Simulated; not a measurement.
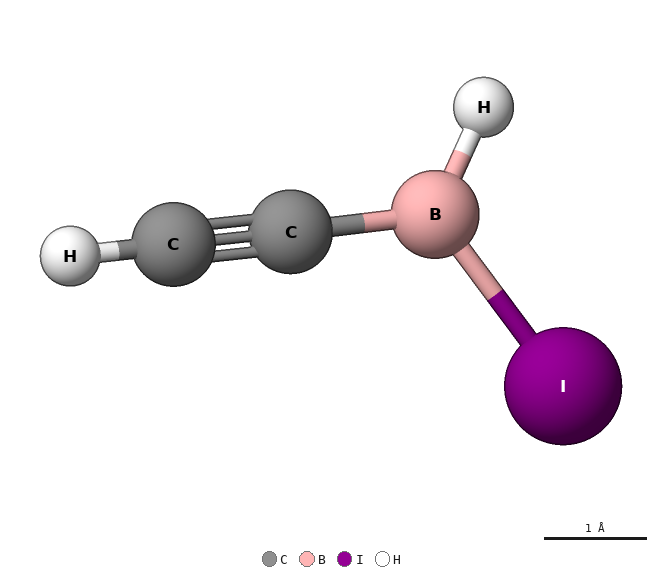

A ball-and-stick model of a molecule. Multiple sticks mark multiple bonds (one Kekulé form).

Describe the molecule.

Formula C₂H₂BI. Its SMILES string is `C#CBI`. It has no ring. Among its groups: alkyne, B–H bond. The point group is Cs. All atoms lie on one plane. Coordination: 2 C linear; 1 B trigonal planar.

More results for the same structure follow; atom numbers are the same in all pictures, views and colours differ. Computed geometry: PBE0-D4/def2-TZVP optimisation. No frequency run is at hand to confirm it as a minimum.

Electronic properties

No frequency run is at hand to confirm it as a minimum. Properties computed with RKS PBE0-D4/def2-TZVPP, core potentials on I.

> What is the LUMO energy (Kohn–Sham orbital)?

−2.61 eV.

> Give the HOMO energy (Kohn–Sham orbital) at this level.

−7.59 eV.

Dipole moment

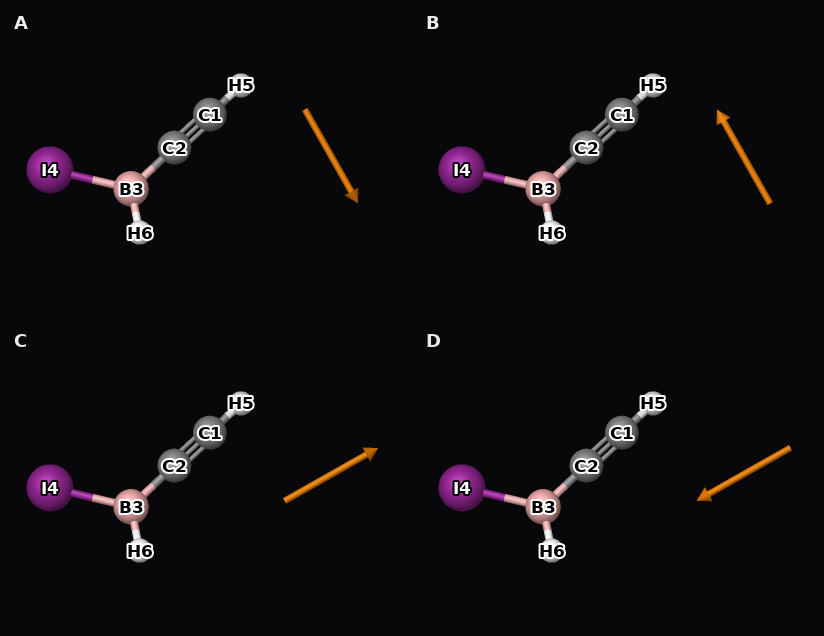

The same molecule four times, each with an arrow. No frequency run is at hand to confirm it as a minimum. Method: RKS PBE0-D4/def2-TZVP, core potentials on I.

> Which arrow points along the dipole moment, from the negative to the positive end?

C. The dipole moment is 1.41 D; it points from the side of I4 to the side of H5 (the outermost atoms at the two ends).

Charges

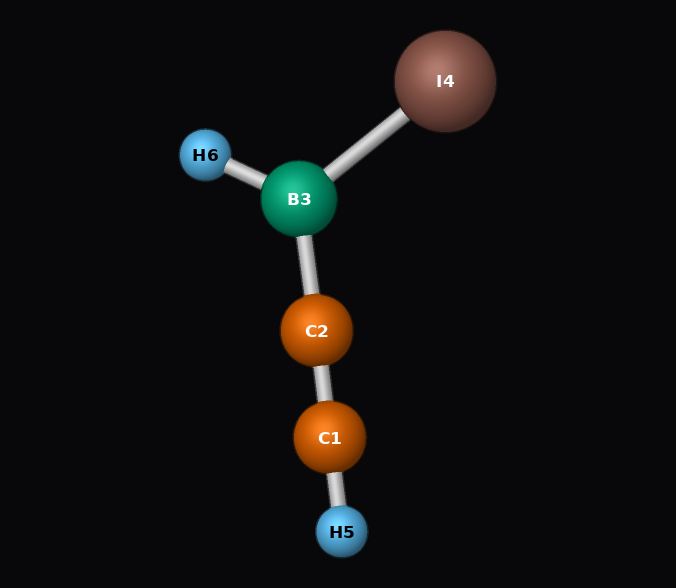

The questions are on Mulliken charges. No frequency run is at hand to confirm it as a minimum. Method: RKS PBE0-D4/def2-TZVP, core potentials on I.

> Which atom carries the highest charge (most positive or least negative)?

H5 (0.19 e).

> And the lowest?

C1 (−0.21 e).

List the Mulliken charges.

| atom | value (e) |
| --- | --- |
| C1 | −0.21 |
| C2 | 0.06 |
| B3 | −0.12 |
| I4 | 0.03 |
| H5 | 0.19 |
| H6 | 0.06 |

Mulliken values depend strongly on the basis set and can even reverse the polarity of a bond.

Wall times with 6 atoms in the input: PBE0-D4/def2-TZVPP, 2.7 s; PBE0-D4/def2-TZVP relaxation, 23 s. They ran on 2 threads of Arm Neoverse V1. Launch command: `dft run in.yaml --threads 2 --pin off --events-out ev --progress --plain --max-ram 4352MiB`. This isn't a like-for-like benchmark. The hosts were shared, so the times are rough. The program was a development build.
